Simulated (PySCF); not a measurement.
# C4H10S: NMR shielding calculation

- system: C4H10S, SMILES CCCSC
- method: GIAO PBE0/pcSseg-1 NMR shielding, non-relativistic, gas phase (PySCF 2.14.0)

The geometry comes from this level: PBE0-D3(BJ)/def2-SVP. Figures and captions count atoms from 1; the log counts them from 0 in places.

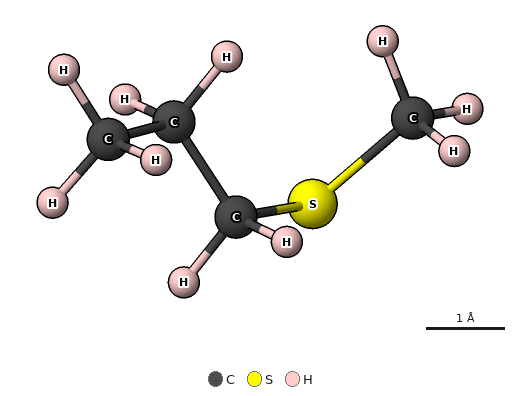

The structure (ball-and-stick view, seen at a tilt).

The input:
```
{"job": {"xc": "PBE0", "basis": "pcSseg-1", "kind": "nmr", "pop": true}, "charge": 0, "multiplicity": 1}
C     -2.051176     0.446299     0.843489
C     -0.794533     0.536534    -0.009413
C     -0.189107    -0.827740    -0.302923
S      1.276316    -0.808679    -1.369269
C      2.498014    -0.102337    -0.244615
H     -2.831531    -0.151554     0.345243
H     -2.473085     1.442861     1.042843
H     -1.844485    -0.027632     1.816605
H     -0.047328     1.168461     0.500034
H     -1.013261     1.037105    -0.966836
H     -0.914430    -1.459464    -0.841806
H      0.056794    -1.362042     0.631795
H      2.600726    -0.711992     0.666804
H      2.263178     0.936539     0.031329
H      3.459495    -0.108369    -0.777724
```

The first line tells a small driver script what to run in PySCF; the rest is the geometry in Å.

Hardware: 1 CPU thread, shared host.

Launched with:
```bash
OMP_NUM_THREADS=1 python <driver script> task.json out
```

The program's output:
```
coarse grid: 12168 points
cycle   1  E = -556.1981882805  dE =  1.917e-01  |g| = 3.186e-01  |ddm| = 3.235e+00
cycle   2  E = -556.1992292927  dE = -1.041e-03  |g| = 3.297e-01  |ddm| = 6.258e-01
cycle   3  E = -556.2275445801  dE = -2.832e-02  |g| = 3.636e-02  |ddm| = 2.889e-01
cycle   4  E = -556.2278443315  dE = -2.998e-04  |g| = 1.704e-02  |ddm| = 7.325e-02
cycle   5  E = -556.2279151797  dE = -7.085e-05  |g| = 3.446e-03  |ddm| = 2.390e-02
cycle   6  E = -556.2279174169  dE = -2.237e-06  |g| = 1.374e-03  |ddm| = 3.660e-03
final grid: 110304 points
cycle   7  E = -556.2609165366  dE = -2.318e-05  |g| = 8.922e-03  |ddm| = 2.273e-02
cycle   8  E = -556.2609048072  dE =  1.173e-05  |g| = 1.121e-02  |ddm| = 1.630e-02
cycle   9  E = -556.2609363710  dE = -3.156e-05  |g| = 4.569e-04  |ddm| = 9.791e-03
cycle  10  E = -556.2609364245  dE = -5.349e-08  |g| = 1.499e-04  |ddm| = 7.233e-04
cycle  11  E = -556.2609364295  dE = -4.968e-09  |g| = 4.332e-05  |ddm| = 1.399e-04
cycle  12  E = -556.2609364299  dE = -4.510e-10  |g| = 1.133e-05  |ddm| = 5.110e-05
```

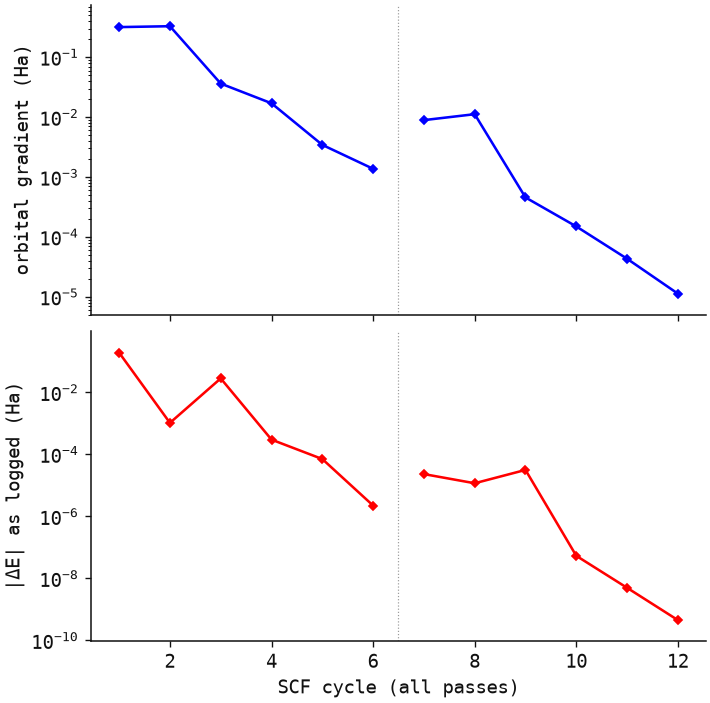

Convergence of the self-consistent field: orbital gradient and size of the energy change against the SCF cycle. The dotted line marks the change from a coarse to the final integration grid. The first 6 cycles use a coarse grid, the final grid takes over at cycle 7, and the field converges after 12 cycles in all.

```
converged SCF energy = -556.2609364299

GIAO shielding tensors (ppm)
atom      isotropic    diamagn.    paramagn.     s11        s22        s33       span
  0 C      168.737     245.593     -76.856    157.960    162.011    186.241     28.282
  1 C      158.643     248.115     -89.471    135.776    168.437    171.718     35.941
  2 C      144.030     249.880    -105.849    126.239    140.457    165.394     39.155
  3 S      547.144    1055.978    -508.835    445.588    465.746    730.097    284.509
  4 C      165.610     249.604     -83.995    147.432    163.210    186.188     38.756
  5 H       30.373      28.666       1.706     26.229     28.406     36.483     10.254
  6 H       30.027      27.865       2.162     25.422     27.276     37.382     11.960
  7 H       30.508      29.298       1.210     26.219     28.757     36.548     10.329
  8 H       29.699      32.351      -2.653     23.925     31.547     33.624      9.699
  9 H       30.102      31.104      -1.001     25.024     30.237     35.046     10.021
 10 H       29.195      31.161      -1.966     23.424     29.078     35.084     11.660
 11 H       29.235      32.001      -2.766     23.687     29.955     34.063     10.375
 12 H       29.558      29.677      -0.120     24.931     26.931     36.811     11.880
 13 H       29.006      30.548      -1.541     23.429     28.046     35.543     12.113
 14 H       29.458      27.937       1.521     24.579     26.258     37.537     12.958
```

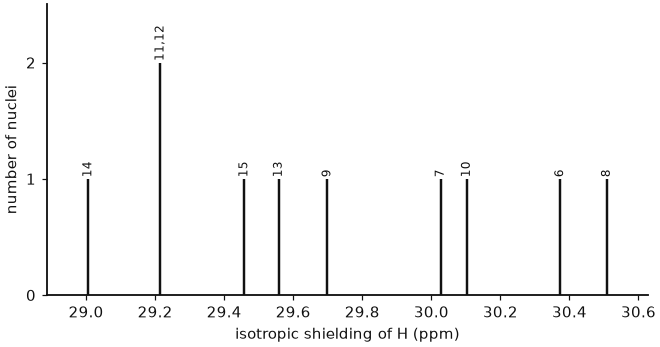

Isotropic shieldings of the hydrogen nuclei in this fixed geometry, labelled by atom number; shielding grows to the right, so chemical shift grows to the left. The least shielded is H14 (29.0 ppm), the most shielded H8 (30.5 ppm).

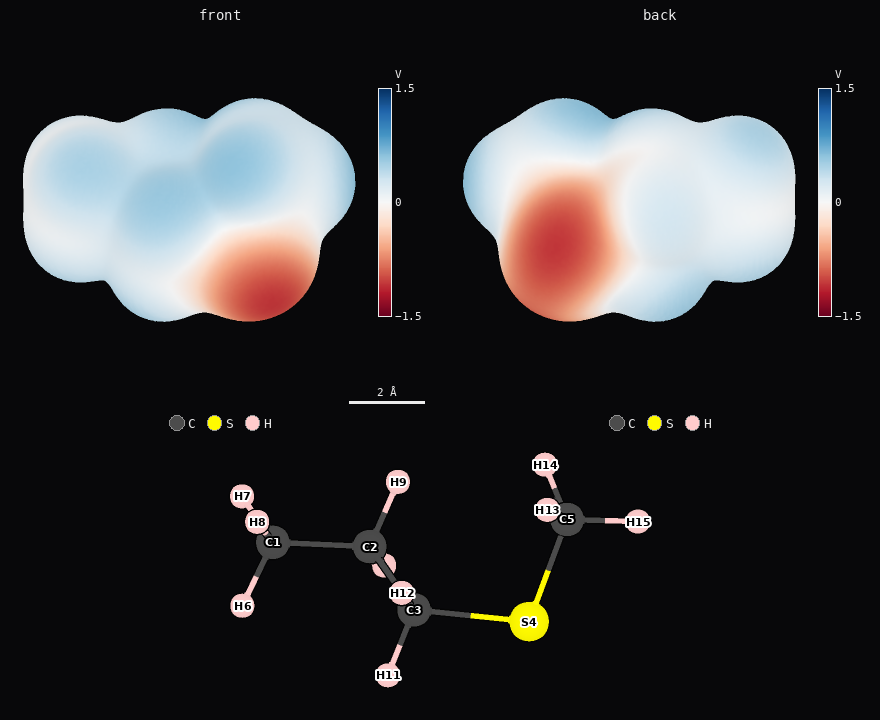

The molecular electrostatic potential painted on the density surface at 0.001 e/bohr³, seen at a tilt and from behind; red is negative and blue positive. The bare structure is drawn below in the same view.

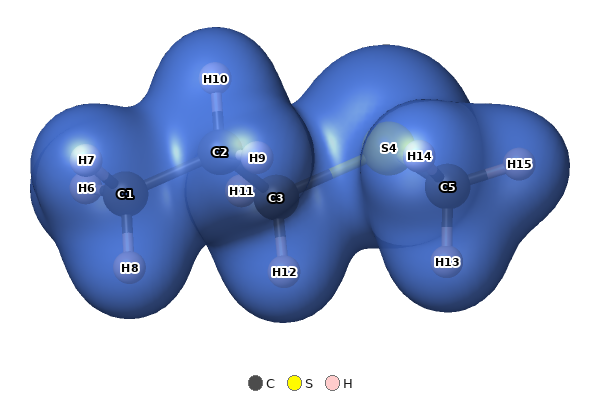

Isosurface of the total electron density at 0.1 e/Å³ (blue), seen from the side. At this value the surface is in one piece. On the grid the lowest density along these lines, outside the cores, is 1.7 e/Å³ (C–C, 1.52 Å), 1.3 e/Å³ (C–S, 1.80 Å) and 1.8 e/Å³ (C–H, 1.10 Å).

Key numbers:

| quantity | value |
| --- | --- |
| outcome | converged |
| total energy | −556.260936 hartree |
| HOMO | −6.27 eV |
| LUMO | 1.21 eV |
| dipole moment | 1.73 D |
| isotropic shielding, C | 144.0 to 168.7 ppm |
| isotropic shielding, S | 547.1 ppm |
| isotropic shielding, H | 29.0 to 30.5 ppm |
| wall time | 11 s |
| peak memory | 0.72 GiB |

Hardware: one thread of AMD EPYC 9R45. The machine was shared with other jobs.
